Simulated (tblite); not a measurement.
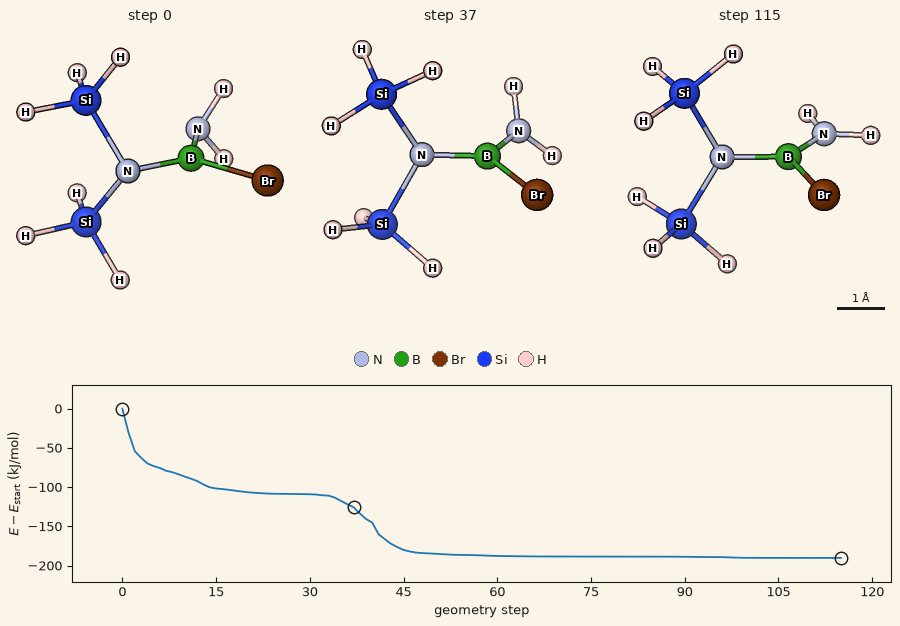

Frames of a relaxation of BSi2N2H8Br (charge +1, multiplicity 2), marked on the history of the run. The picture is a ball-and-stick view, seen at a tilt.

Method: GFN2-xTB geometry optimisation, gas phase (tblite 0.8.0). 

> What happens along the run?

Over 115 geometry steps the energy falls by 190.3 kJ/mol. The atom that moves furthest after the best rigid fit is an H atom (1.40 Å). By element the largest moves are H 1.40 Å, Br 1.06 Å, N 0.75 Å, Si 0.17 Å, B 0.16 Å. Among the contacts that change: B–N 1.521 → 1.364 Å, B–Br 2.021 → 1.931 Å, B–N 1.525 → 1.441 Å, H–N 1.042 → 1.008 Å. Among the angles between lasting bonds that change: B–N–H 107.5° → 124.4°, B–N–H 107.4° → 123.5°, Si–N–Si 108.6° → 122.3°. Cost: 0.84 s on 1 thread of Arm Neoverse V2, on a shared host. From step 0 to 37: an N atom moves most (0.77 Å), energy −125.6 kJ/mol. From step 37 to 115: H atoms move most (0.85 Å), energy −64.7 kJ/mol.

```tsv
step	E − E(0), kJ/mol
0	0.00
1	-30.91
2	-54.27
3	-62.60
4	-69.78
5	-73.22
6	-75.59
7	-79.13
8	-81.02
9	-83.72
10	-86.68
16	-102.45
21	-107.14
27	-108.71
32	-110.46
38	-133.60
43	-172.27
49	-184.48
54	-186.39
60	-187.72
65	-188.24
71	-188.46
76	-188.53
82	-188.59
87	-188.64
93	-189.08
98	-189.81
104	-190.19
109	-190.24
115	-190.26
```
